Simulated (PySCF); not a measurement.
## Geometry relaxation of C3H7ClSi

System: C3H7ClSi.
Method: PBE0-D3(BJ)/def2-SVP geometry optimisation, gas phase (PySCF 2.14.0).

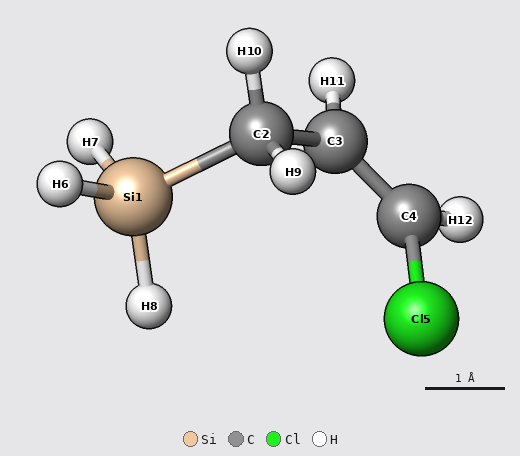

Figure 1. The input geometry (ball-and-stick view, seen at a tilt; atoms are numbered from 1 in the order of the input). Bond lengths as drawn: C–C 1.36 to 1.47 Å, C–Cl 1.74 Å, C–H 1.05 to 1.10 Å, C–Si 1.89 Å and H–Si 1.45 to 1.49 Å.

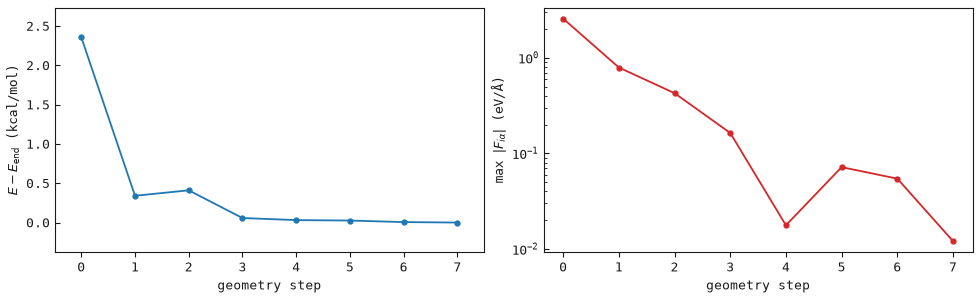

Figure 2. Progress of the relaxation, step by step (steps are counted from 0).

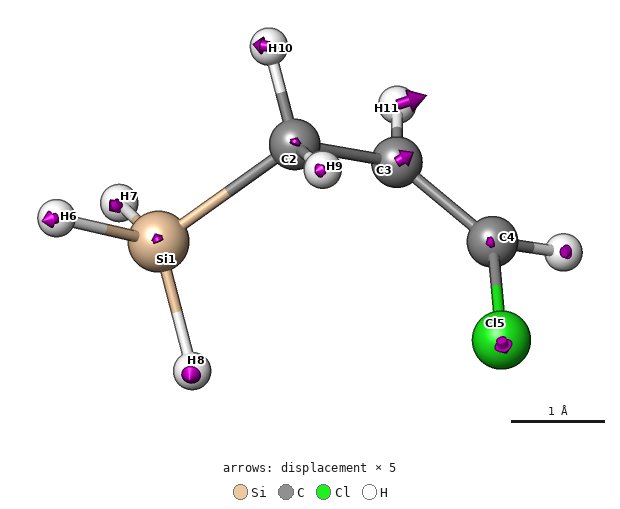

Figure 3. The starting structure with the displacements as pink arrows, magnified 5 times (ball-and-stick view, seen at a tilt). The two geometries are laid on each other by the best rigid fit. The largest move after the best rigid fit is that of H11, 0.069 Å. By element the largest moves are H 0.069 Å, C 0.044 Å, Cl 0.043 Å, Si 0.020 Å. Among the contacts that change: C4–H12 1.051 → 1.091 Å, Si1–H8 1.454 → 1.492 Å, Si1–H6 1.469 → 1.496 Å, C3–C4 1.358 → 1.336 Å. Among the angles that change: C3–C4–Cl5 120.5° → 123.1°, Si1–C2–H10 110.4° → 107.8°, H6–Si1–H8 112.0° → 109.4°. Over 7 geometry steps the energy falls by 2.36 kcal/mol. The largest force component goes from 2.6 to 0.012 eV/Å. (Atoms are counted from 1 in the order of the input.)

The input and output of the run follow.

Input:
```
{"job": {"xc": "PBE0", "basis": "def2-SVP", "d3": "d3bj", "grid": 1, "shake": 0.01, "kind": "geom"}, "charge": 0, "multiplicity": 1}
Si    -1.675000     0.070970    -0.395470
C     -0.252880    -0.143080     0.829610
C      0.968580     0.484700     0.299690
C      1.962460    -0.123640    -0.397250
Cl     1.853980    -1.813140    -0.795040
H     -2.891340    -0.514770     0.182950
H     -1.907960     1.528990    -0.596580
H     -1.338820    -0.527730    -1.677640
H     -0.090280    -1.199710     1.008450
H     -0.511530     0.305470     1.800950
H      1.104120     1.542750     0.498520
H      2.818370     0.360900    -0.767230
```

The first line tells a small driver script what to run in PySCF; the rest is the geometry in Å.

Command:
```bash
OMP_NUM_THREADS=1 python <driver script> task.json out
```

What the program printed:
```
step   0  E = -867.46162375  max force = 0.049842
step   1  E = -867.46483862  max force = 0.015365
step   2  E = -867.46472851  max force = 0.008287
step   3  E = -867.46529010  max force = 0.003179
step   4  E = -867.46533201  max force = 0.000345
step   5  E = -867.46534116  max force = 0.001396
step   6  E = -867.46537236  max force = 0.001058
step   7  E = -867.46538195  max force = 0.000236
optimisation converged
```

Trajectory as extended XYZ (Å, eV, eV/Å), 8 frames, from step=0 to step=7:
```
12
Properties=species:S:1:pos:R:3:forces:R:3 step=0 energy=-23604.83310
Si   -1.6750    0.0710   -0.3955    0.0979   0.5390   0.5785
C    -0.2529   -0.1431    0.8296   -0.0777   0.2763   0.1280
C     0.9686    0.4847    0.2997    1.4552  -0.5205  -0.6090
C     1.9625   -0.1236   -0.3972   -2.5630  -0.4938   1.0944
Cl    1.8540   -1.8131   -0.7950    0.1720   0.1485  -0.0079
H    -2.8913   -0.5148    0.1830   -0.4614  -0.2547   0.0863
H    -1.9080    1.5290   -0.5966   -0.0348   0.1069  -0.0456
H    -1.3388   -0.5277   -1.6776    0.1420  -0.3665  -0.6084
H    -0.0903   -1.1997    1.0085    0.0291  -0.6597   0.0001
H    -0.5115    0.3055    1.8010   -0.1871   0.0795  -0.0409
H     1.1041    1.5428    0.4985    0.1098   0.4092  -0.0317
H     2.8184    0.3609   -0.7672    1.3179   0.7358  -0.5438
12
Properties=species:S:1:pos:R:3:forces:R:3 step=1 energy=-23604.92058
Si   -1.6645    0.0907   -0.2569    0.0151  -0.0020  -0.0961
C    -0.1795   -0.1535    0.9001    0.0077  -0.0137   0.1167
C     1.0411    0.4656    0.3119   -0.4377   0.1424   0.0882
C     1.8401   -0.1176   -0.5772    0.7901   0.1603  -0.2921
Cl    1.6439   -1.7446   -1.1211   -0.0296  -0.0339   0.0026
H    -2.9071   -0.5206    0.3058    0.0087  -0.0159   0.0530
H    -1.9079    1.5492   -0.4716    0.0004   0.0244   0.0177
H    -1.3587   -0.5433   -1.5734   -0.0280   0.0112   0.0107
H    -0.0358   -1.2382    1.0350   -0.0243  -0.0039  -0.0161
H    -0.4112    0.2776    1.8857   -0.0197   0.0184   0.0138
H     1.2584    1.5134    0.5558    0.0409  -0.1005  -0.0006
H     2.7218    0.3867   -1.0063   -0.3236  -0.1868   0.1021
12
Properties=species:S:1:pos:R:3:forces:R:3 step=2 energy=-23604.91759
Si   -1.6957    0.1011   -0.2511    0.0019   0.0151  -0.0373
C    -0.1974   -0.1644    0.8852    0.1978  -0.2121  -0.1763
C     1.0311    0.4264    0.2799    0.1194   0.4261   0.0453
C     1.9040   -0.1122   -0.5793   -0.3021  -0.1880   0.2295
Cl    1.7671   -1.7477   -1.1196    0.0348  -0.0897  -0.0812
H    -2.9318   -0.4809    0.3577    0.0143  -0.0042   0.0225
H    -1.9126    1.5649   -0.4668    0.0010  -0.0046   0.0089
H    -1.4412   -0.5493   -1.5694   -0.0051  -0.0035  -0.0002
H    -0.0768   -1.2503    1.0324   -0.0278  -0.0243  -0.0245
H    -0.4132    0.2853    1.8668    0.0321   0.0184  -0.0198
H     1.2393    1.4709    0.5343    0.0033   0.0788   0.0008
H     2.7679    0.4216   -0.9826   -0.0695  -0.0120   0.0323
12
Properties=species:S:1:pos:R:3:forces:R:3 step=3 energy=-23604.93287
Si   -1.6852    0.0977   -0.2576   -0.0050   0.0163   0.0020
C    -0.1857   -0.1590    0.8792    0.0602  -0.0279  -0.0136
C     1.0340    0.4599    0.2891    0.0487  -0.0242  -0.0783
C     1.8825   -0.1180   -0.5692   -0.1308  -0.0115   0.1635
Cl    1.7154   -1.7581   -1.0923    0.0031   0.0025  -0.0178
H    -2.9095   -0.5132    0.3474    0.0069   0.0002   0.0087
H    -1.9254    1.5610   -0.4522   -0.0024  -0.0067   0.0041
H    -1.4220   -0.5308   -1.5845   -0.0036  -0.0024  -0.0028
H    -0.0497   -1.2450    1.0125   -0.0061   0.0066  -0.0201
H    -0.4123    0.2757    1.8652   -0.0092   0.0038  -0.0010
H     1.2491    1.5042    0.5396   -0.0064   0.0177  -0.0193
H     2.7493    0.3911   -0.9893    0.0446   0.0257  -0.0254
12
Properties=species:S:1:pos:R:3:forces:R:3 step=4 energy=-23604.93401
Si   -1.6891    0.0988   -0.2567   -0.0049   0.0051   0.0100
C    -0.1846   -0.1592    0.8729    0.0129  -0.0014  -0.0092
C     1.0334    0.4622    0.2841   -0.0102  -0.0177   0.0102
C     1.8876   -0.1216   -0.5608    0.0111  -0.0005   0.0051
Cl    1.7277   -1.7612   -1.0878   -0.0088   0.0028   0.0151
H    -2.9070   -0.5161    0.3570    0.0016  -0.0001   0.0026
H    -1.9336    1.5620   -0.4444   -0.0020  -0.0010   0.0002
H    -1.4347   -0.5257   -1.5873   -0.0022  -0.0012  -0.0021
H    -0.0473   -1.2451    1.0033   -0.0044   0.0016  -0.0137
H    -0.4126    0.2742    1.8592   -0.0030  -0.0037   0.0032
H     1.2448    1.5090    0.5277   -0.0073   0.0070  -0.0118
H     2.7561    0.3882   -0.9796    0.0171   0.0092  -0.0096
12
Properties=species:S:1:pos:R:3:forces:R:3 step=5 energy=-23604.93426
Si   -1.6960    0.1010   -0.2554    0.0008  -0.0054   0.0178
C    -0.1806   -0.1620    0.8583   -0.0349   0.0449   0.0094
C     1.0331    0.4693    0.2738   -0.0189   0.0310   0.0718
C     1.8997   -0.1210   -0.5514    0.0489  -0.0352  -0.0669
Cl    1.7379   -1.7703   -1.0467    0.0409  -0.0215  -0.0297
H    -2.9017   -0.5259    0.3697   -0.0029  -0.0002  -0.0046
H    -1.9503    1.5647   -0.4235   -0.0014   0.0031  -0.0047
H    -1.4568   -0.5087   -1.5958   -0.0005   0.0003  -0.0014
H    -0.0391   -1.2483    0.9776   -0.0010   0.0018  -0.0023
H    -0.4101    0.2626    1.8483    0.0045  -0.0082   0.0098
H     1.2342    1.5205    0.5076   -0.0227   0.0035  -0.0087
H     2.7702    0.3835   -0.9749   -0.0127  -0.0143   0.0095
12
Properties=species:S:1:pos:R:3:forces:R:3 step=6 energy=-23604.93511
Si   -1.7047    0.1050   -0.2517    0.0032  -0.0025   0.0171
C    -0.1829   -0.1641    0.8519   -0.0287   0.0280  -0.0082
C     1.0308    0.4658    0.2661    0.0027  -0.0198   0.0346
C     1.9086   -0.1249   -0.5486    0.0544   0.0019  -0.0428
Cl    1.7844   -1.7801   -1.0366   -0.0132   0.0128   0.0079
H    -2.9065   -0.5213    0.3816   -0.0029  -0.0004  -0.0060
H    -1.9580    1.5697   -0.4137    0.0001   0.0017  -0.0058
H    -1.4777   -0.5014   -1.5958    0.0023  -0.0013  -0.0005
H    -0.0438   -1.2509    0.9679    0.0008  -0.0058   0.0008
H    -0.4091    0.2591    1.8434    0.0110  -0.0131   0.0110
H     1.2237    1.5205    0.4915   -0.0180   0.0028  -0.0201
H     2.7759    0.3882   -0.9684   -0.0116  -0.0044   0.0119
12
Properties=species:S:1:pos:R:3:forces:R:3 step=7 energy=-23604.93537
Si   -1.7049    0.1048   -0.2499    0.0011   0.0006   0.0051
C    -0.1831   -0.1647    0.8530   -0.0121   0.0077  -0.0078
C     1.0306    0.4644    0.2661    0.0102  -0.0036   0.0060
C     1.9104   -0.1241   -0.5490    0.0034   0.0020  -0.0099
Cl    1.7864   -1.7787   -1.0385   -0.0030   0.0051   0.0095
H    -2.9082   -0.5205    0.3814   -0.0010  -0.0003  -0.0019
H    -1.9573    1.5695   -0.4143    0.0008  -0.0003  -0.0028
H    -1.4767   -0.5025   -1.5936    0.0016  -0.0013   0.0007
H    -0.0443   -1.2517    0.9688   -0.0003  -0.0029  -0.0025
H    -0.4068    0.2573    1.8457    0.0096  -0.0084   0.0059
H     1.2179    1.5212    0.4858   -0.0040   0.0015  -0.0061
H     2.7768    0.3907   -0.9678   -0.0063  -0.0001   0.0038
```

Key numbers:

| quantity | value |
| --- | --- |
| outcome | converged |
| total energy | −867.465382 hartree |
| dipole moment | 1.40 D |
| point group | C1 |
| hardware | 1 CPU thread, shared host |
| wall time | 40 s |
| peak memory | 0.47 GiB |

Hardware: one thread of Arm Neoverse V1. The machine was shared with other jobs.
